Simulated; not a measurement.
Ga₄₇LiO₇₂: several calculations on one system

## 1. Relaxation

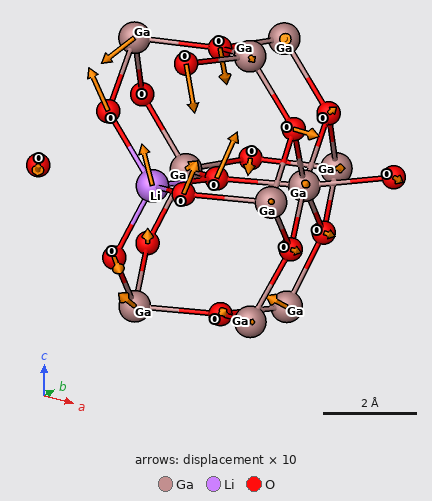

A relaxation of a defect cell of composition Ga47LiO72. The starting structure is drawn; orange arrows show the displacements, 10 times their true length.

Style: ball-and-stick. Shown: the atoms within 4.2 Å of the atom that moves most (axes of the cell of the calculation), slightly off an axis.

The atoms of the start lie slightly off their symmetric places, so part of the fall in energy undoes that.

Computed with an electronic-structure code, DFT, PBEsol, PAW, plane waves. (plane-wave cutoff 420 eV; k-point mesh 1 × 1 × 1; mesh shifted by (0.25, 0.25, 0.25); collinear spin; atoms relaxed in a fixed cell; force threshold 0.03 eV/Å; at most 80 steps)

What happened in the run?

Answer. The energy falls by 1.517 eV per cell of the calculation in 5 geometry steps. Largest force component: 1.5 eV/Å at the start, 0.026 eV/Å at the end. The atom that moves furthest is an O atom (0.11 Å along [1 1 3]). By element the largest moves are O 0.11 Å, Li 0.10 Å, Ga 0.09 Å. The cell stays as it was. Some distances before and after: Ga–O 2.087 → 1.964 Å, Li–O 1.813 → 1.895 Å, Ga–O 1.910 → 1.988 Å, Li–O 1.836 → 1.895 Å. Bond angles that change, for instance: O–Li–O 108.7° → 105.2°, O–Ga–O 93.1° → 96.4°, O–Li–O 119.8° → 122.7°.

## 2. Relaxation

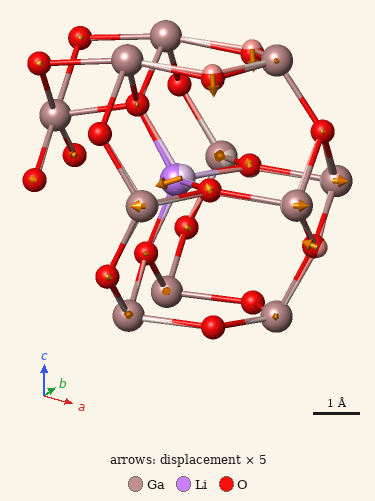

A relaxation of a defect cell of composition Ga₄₇LiO₇₂. The starting structure is drawn faded, the final one solid; orange arrows show the displacements, magnified 5 times.

The picture is a ball-and-stick view of the atoms within 4.2 Å of the atom that moves most (axes of the cell of the calculation), seen slightly off an axis.

Computed with DFT, HSE06, PAW, plane waves. (plane-wave cutoff 420 eV; k-point mesh 1 × 1 × 1; mesh shifted by (0.25, 0.25, 0.25); collinear spin; atoms relaxed in a fixed cell; force threshold 0.03 eV/Å; at most 80 steps)

> What did the optimiser do to the structure, and how much energy did it gain?

The atom that moves furthest is the Li atom (0.13 Å along [−3 0 −2]). Largest moves by element: Li 0.13 Å, O 0.10 Å, Ga 0.07 Å. The cell stays as it was. Among the contacts that change: Ga–O 1.919 → 2.013 Å, Li–O 1.894 → 1.968 Å, Li–O 1.895 → 1.825 Å, Ga–O 1.840 → 1.895 Å. Bond angles that change, for instance: O–Li–O 122.7° → 129.1°, O–Li–O 107.3° → 102.4°, Ga–O–Li 112.2° → 108.4°. After 6 geometry steps the energy has fallen by 0.427 eV per cell of the calculation. The largest force component goes from 1.1 to 0.03 eV/Å.

## 3. Defect

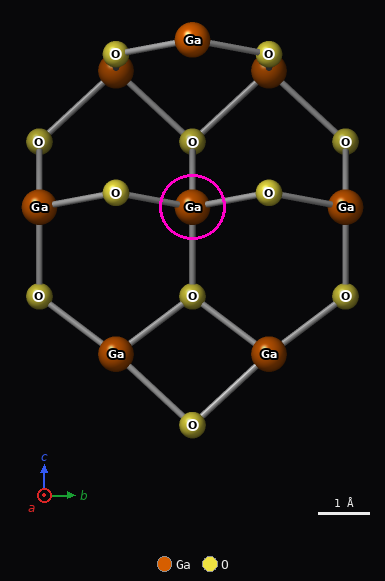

Perfect Ga$_{2}$O$_{3}$. The picture is a ball-and-stick view of the atoms within 4.6 Å of one point, in a slice 3.4 Å thick across the line of sight, seen along the a axis.

Level of theory: DFT, PBEsol, PAW, plane waves. (plane-wave cutoff 420 eV; k-point mesh 1 × 1 × 1; mesh shifted by (0.25, 0.25, 0.25); collinear spin) Fermi-Dirac smearing of 0.01 eV. The axes drawn are those of the host's conventional cell.

A gallium atom is replaced by lithium at the ringed place, in charge state 0. The supercell has 120 sites, and the atoms are relaxed at the host's cell.

Predict the relaxed surroundings of the defect.

Answer. In the host the Ga atom has 4 O at 1.84 to 1.86 Å; the Li atom ends with 4 O at 1.88 to 1.90 Å. Of the host's atoms, an oxygen atom moves furthest from its site, by 0.12 Å. The Li atom itself moves 0.09 Å from where it was put. The cell's net moment is 2.00 μB.

The relaxed defect, seen from the same direction:

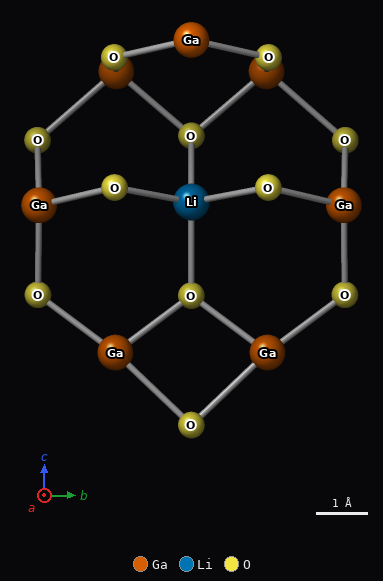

## 4. Defect

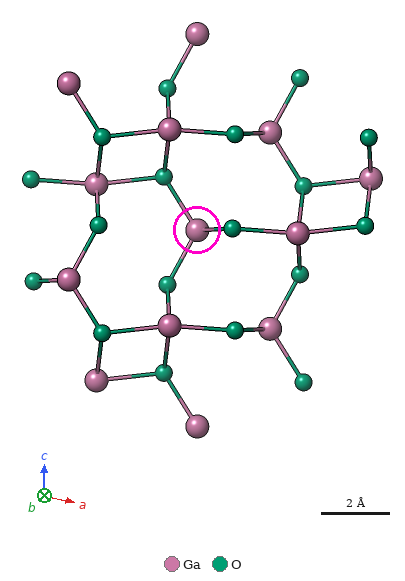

Perfect Ga₂O₃. Style: ball-and-stick. Shown: the atoms within 6.0 Å of one point, in a slice 4.2 Å thick across the line of sight, along the b axis.

These are results of an electronic-structure code, DFT, HSE06, PAW, plane waves, not measurements. (plane-wave cutoff 420 eV; k-point mesh 1 × 1 × 1; mesh shifted by (0.25, 0.25, 0.25); collinear spin) Fermi-Dirac smearing of 0.01 eV. The axes drawn are those of the host's conventional cell.

A gallium atom is replaced by lithium at the ringed place, in charge state 0. The supercell has 120 sites, and the atoms are relaxed at the host's cell.

Q: How do the neighbours respond?

A: In the host the Ga atom has 4 O at 1.84 to 1.87 Å; the Li atom ends with 4 O at 1.82 to 1.97 Å. Of the host's atoms, an oxygen atom moves furthest from its site, by 0.19 Å. The Li atom itself moves 0.17 Å from where it was put. The cell's net moment is 2.00 μB.

The relaxed defect, seen from the same direction:

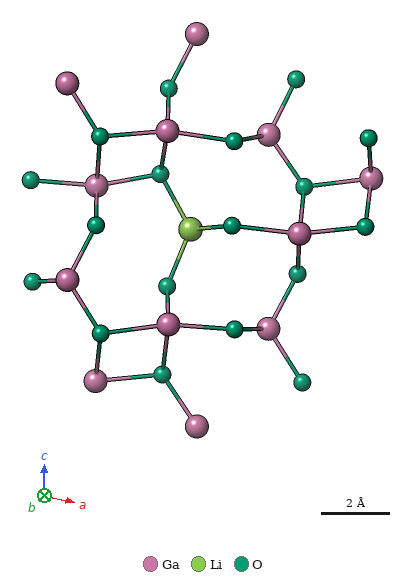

Wall time of the runs with 120 atoms in the input: PBEsol relaxation, 12 s; HSE06 relaxation, 3.8 min. They ran on one NVIDIA GB200 GPU, with 8 threads of Arm Neoverse V2. Launch command: `dft run in.yaml --threads 8 --pin off --max-ram 118750MiB --runs-dir r --events-out ev --progress --plain --backend cuda --devices 0, --max-vram 170GiB`. Each time covers all that its run computed. The machines were shared, and the program was a development build.
